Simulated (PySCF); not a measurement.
Single-point calculation of CF

The run: single-point calculation of CF, multiplicity 2, SMILES [C]F. Method and program: SCS-MP2/cc-pVTZ, UHF (PySCF 2.14.0).

The geometry comes from this level: PBE0-D4/def2-TZVP.

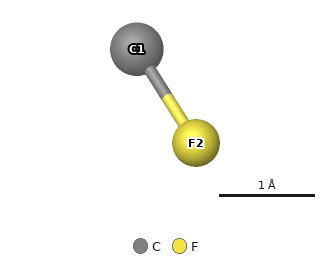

*The input geometry (ball-and-stick view, seen at an oblique angle; atoms are numbered from 1 in the order of the input).*

Key numbers

```json
{"quantity": "outcome", "value": "converged"}
{"quantity": "total energy", "value": "−137.570464 hartree"}
{"quantity": "SCF energy", "value": "−137.225043 hartree"}
{"quantity": "correlation energy", "value": "−0.345421 hartree"}
{"quantity": "basis functions", "value": "60"}
{"quantity": "⟨S²⟩", "value": "0.762"}
{"quantity": "hardware", "value": "1 thread of Arm Neoverse V2, 24 GiB of memory available, shared host"}
{"quantity": "wall time", "value": "0.91 s"}
{"quantity": "peak memory", "value": "0.13 GiB"}
```

Notes

Further notes kept with the run: logged alpha LUMO and gap are faulty.

Input file (job.py)
```python
from pyscf import gto, scf, mp

mol = gto.M(
    atom='''
C      0.000000     0.000000     0.005820
F      0.000000     0.000000     2.402447
''',
    verbose=4,
    spin=1,
    max_memory=1860,
    unit='bohr',
    charge=0,
    basis='cc-pvtz',
)

calc0 = scf.UHF(mol)
calc0.conv_tol = 1e-10
calc0.kernel()
if not calc0.converged:
    calc0 = calc0.newton().run(calc0.mo_coeff, calc0.mo_occ)

pt = mp.MP2(calc0, frozen=2).run()
energy = calc0.e_tot + 1.2 * pt.e_corr_os + pt.e_corr_ss / 3
print(f'total energy: {energy:.8f} hartree')
```

Launched with:
```bash
OMP_NUM_THREADS=1 python job.py
```

What the program printed
```
PySCF version 2.14.0

[INPUT] num. atoms = 2
[INPUT] num. electrons = 15
[INPUT] charge = 0
[INPUT] spin (= nelec alpha-beta = 2S) = 1
[INPUT] symmetry False subgroup None
[INPUT] Mole.unit = bohr
[INPUT] Symbol           X                Y                Z      unit          X                Y                Z       unit  Magmom
[INPUT]  1 C      0.000000000000   0.000000000000   0.003079811368 AA    0.000000000000   0.000000000000   0.005820000000 Bohr   0.0
[INPUT]  2 F      0.000000000000   0.000000000000   1.271320202843 AA    0.000000000000   0.000000000000   2.402447000000 Bohr   0.0

nuclear repulsion = 22.5316663794575
number of shells = 18
number of NR pGTOs = 84
number of NR cGTOs = 60
basis = cc-pvtz
ecp = {}

******** <class 'pyscf.scf.uhf.UHF'> ********
method = UHF
initial guess = minao
damping factor = 0
level_shift factor = 0
DIIS = <class 'pyscf.scf.diis.CDIIS'>
diis_start_cycle = 1
diis_space = 8
diis_damp = 0
SCF conv_tol = 1e-10
SCF conv_tol_grad = None
SCF max_cycles = 50
direct_scf = True
direct_scf_tol = 1e-13
number electrons alpha = 8  beta = 7
Set gradient conv threshold to 1e-05
init E= -137.189726807887

WARN: alpha nocc = 8  HOMO -0.00345527057844839 >= LUMO -0.00345527057843897

  beta  nocc = 7  HOMO = -0.423476789912456  LUMO = -0.00345527057844839

WARN: HOMO -0.00345527057844839 >= LUMO -0.00345527057844839

cycle= 1 E= -137.165273826615  delta_E= 0.0245  |g|= 0.329  |ddm|= 0.924
  alpha nocc = 8  HOMO = -0.407178319608766  LUMO = 0.0694754335116663
  beta  nocc = 7  HOMO = -0.600319006899744  LUMO = 0.0262121815612115
  HOMO = -0.407178319609  LUMO = 0.0262121815612  gap/eV = 11.79316
cycle= 2 E= -137.21214725601  delta_E= -0.0469  |g|= 0.177  |ddm|= 0.327
  alpha nocc = 8  HOMO = -0.38182818951465  LUMO = 0.122486257677515
  beta  nocc = 7  HOMO = -0.544839411309519  LUMO = 0.0765589023897277
  HOMO = -0.381828189515  LUMO = 0.0765589023897  gap/eV = 12.47335
cycle= 3 E= -137.222743767315  delta_E= -0.0106  |g|= 0.0511  |ddm|= 0.0814
  alpha nocc = 8  HOMO = -0.382981225395792  LUMO = 0.139711333805097
  beta  nocc = 7  HOMO = -0.527891479679063  LUMO = 0.0913443693364169
  HOMO = -0.382981225396  LUMO = 0.0913443693364  gap/eV = 12.90706
cycle= 4 E= -137.224487513153  delta_E= -0.00174  |g|= 0.0182  |ddm|= 0.0474
  alpha nocc = 8  HOMO = -0.39434519656141  LUMO = 0.142213311016596
  beta  nocc = 7  HOMO = -0.526106607033739  LUMO = 0.0916530334426024
  HOMO = -0.394345196561  LUMO = 0.0916530334426  gap/eV = 13.22469
cycle= 5 E= -137.224998421334  delta_E= -0.000511  |g|= 0.005  |ddm|= 0.0374
  alpha nocc = 8  HOMO = -0.396085814249421  LUMO = 0.142068326385722
  beta  nocc = 7  HOMO = -0.525501189390344  LUMO = 0.0914468986231736
  HOMO = -0.396085814249  LUMO = 0.0914468986232  gap/eV = 13.26644
cycle= 6 E= -137.225040312069  delta_E= -4.19e-05  |g|= 0.00133  |ddm|= 0.0109
  alpha nocc = 8  HOMO = -0.396266749894606  LUMO = 0.142407124763871
  beta  nocc = 7  HOMO = -0.524935271595742  LUMO = 0.0919407370774845
  HOMO = -0.396266749895  LUMO = 0.0919407370775  gap/eV = 13.28480
cycle= 7 E= -137.225042907246  delta_E= -2.6e-06  |g|= 0.000389  |ddm|= 0.00257
  alpha nocc = 8  HOMO = -0.396265037414201  LUMO = 0.142384628186816
  beta  nocc = 7  HOMO = -0.524947610297  LUMO = 0.091956964788066
  HOMO = -0.396265037414  LUMO = 0.0919569647881  gap/eV = 13.28520
cycle= 8 E= -137.225043136903  delta_E= -2.3e-07  |g|= 0.000162  |ddm|= 0.000508
  alpha nocc = 8  HOMO = -0.396256026403782  LUMO = 0.142388053364765
  beta  nocc = 7  HOMO = -0.524949200521817  LUMO = 0.0919633825985322
  HOMO = -0.396256026404  LUMO = 0.0919633825985  gap/eV = 13.28513
cycle= 9 E= -137.225043186483  delta_E= -4.96e-08  |g|= 5.17e-05  |ddm|= 0.000236
  alpha nocc = 8  HOMO = -0.396260013453386  LUMO = 0.14238835767847
  beta  nocc = 7  HOMO = -0.524956903465361  LUMO = 0.0919636440141716
  HOMO = -0.396260013453  LUMO = 0.0919636440142  gap/eV = 13.28524
cycle= 10 E= -137.225043191596  delta_E= -5.11e-09  |g|= 1.56e-05  |ddm|= 8.63e-05
  alpha nocc = 8  HOMO = -0.396258107495289  LUMO = 0.142390289777483
  beta  nocc = 7  HOMO = -0.524956222157373  LUMO = 0.091966623555761
  HOMO = -0.396258107495  LUMO = 0.0919666235558  gap/eV = 13.28527
cycle= 11 E= -137.225043192004  delta_E= -4.08e-10  |g|= 4.32e-06  |ddm|= 2.53e-05
  alpha nocc = 8  HOMO = -0.396258304278366  LUMO = 0.142389996060006
  beta  nocc = 7  HOMO = -0.524956271207888  LUMO = 0.0919667159474624
  HOMO = -0.396258304278  LUMO = 0.0919667159475  gap/eV = 13.28528
cycle= 12 E= -137.225043192029  delta_E= -2.5e-11  |g|= 1.76e-06  |ddm|= 5.27e-06
  alpha nocc = 8  HOMO = -0.396258338009263  LUMO = 0.142389947450308
  beta  nocc = 7  HOMO = -0.524956121702665  LUMO = 0.0919666843254809
  HOMO = -0.396258338009  LUMO = 0.0919666843255  gap/eV = 13.28528
```

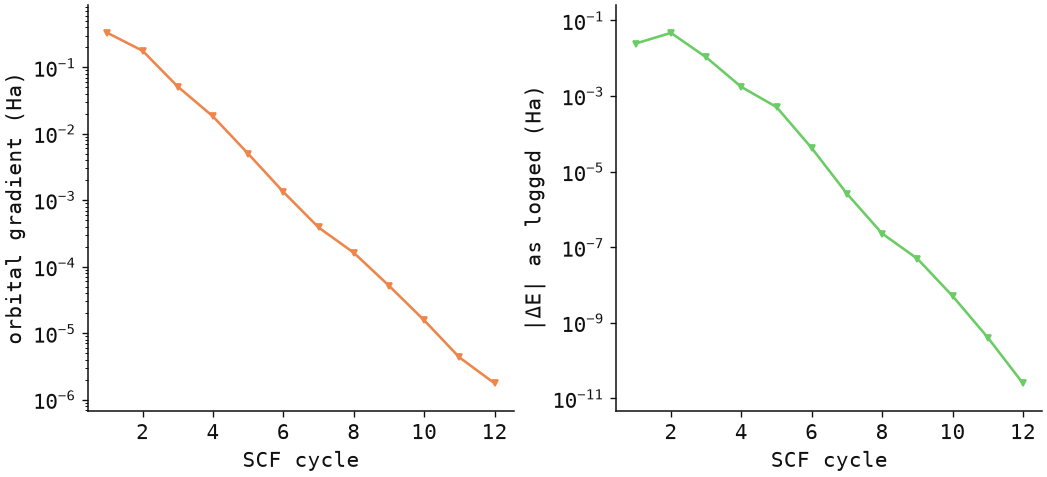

*Convergence of the self-consistent field: orbital gradient and size of the energy change against the SCF cycle.*

The residual falls at every step.

```
Extra cycle  E= -137.225043192032  delta_E= -2.79e-12  |g|= 1.08e-06  |ddm|= 1.6e-06
converged SCF energy = -137.225043192032  <S^2> = 0.76189538  2S+1 = 2.0118602

******** <class 'pyscf.mp.ump2.UMP2'> ********
nocc = (np.int64(6), np.int64(5)), nmo = (58, 58)
frozen orbitals 2
E(UMP2) = -137.577121133821  E_corr = -0.352077941789187
E(SCS-UMP2) = -137.570464466541  E_corr = -0.345421274508672
E_corr(same-spin) = -0.0889295257365596
E_corr(oppo-spin) = -0.263148416052627
total energy: -137.57046447 hartree
```
